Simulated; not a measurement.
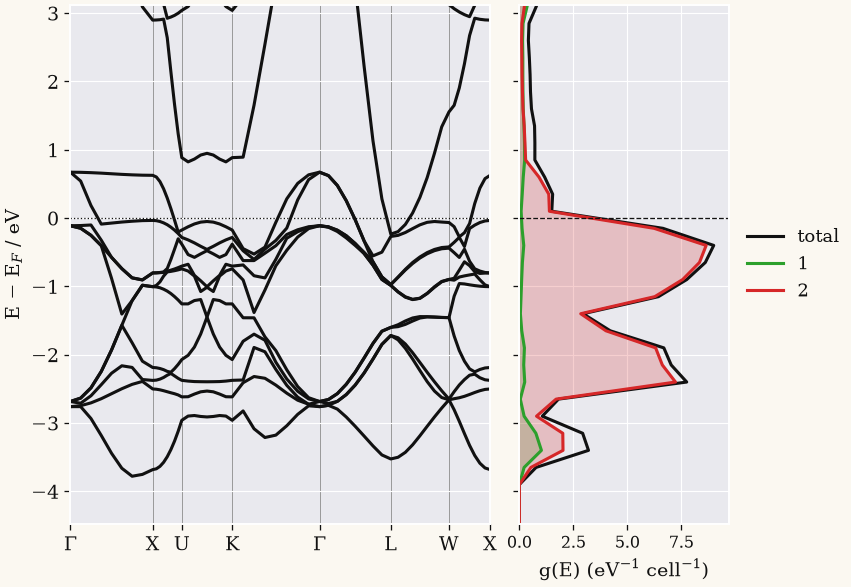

Band structure and density of states. Energies are counted from the Fermi level. The path runs straight from each named point to the next. The partial curves are projected on Löwdin-orthogonalised atomic shells.

Structure: Ni$_{2}$H, space group Fm-3m, 3 atoms in the cell.

DFT with r2SCAN, PAW plane waves, no spin polarisation, 12×12×12 k mesh, 500 eV cutoff.

Assign each number in the legend. The candidates: Ni 3d, Ni 4s.

1 is Ni 4s; 2 is Ni 3d.

Is there a gap at the Fermi level?

A metal: 3 bands cross the Fermi level along this path.

The run has no spin polarisation, so a magnetic state may lie lower. The structure was built from a prototype or by substitution, so it need not be a known phase. The cell is at −20 GPa in this functional.

The run behind this (3 atoms in its input) took 15 s of wall time on one thread (processor not recorded). The program was a development build.
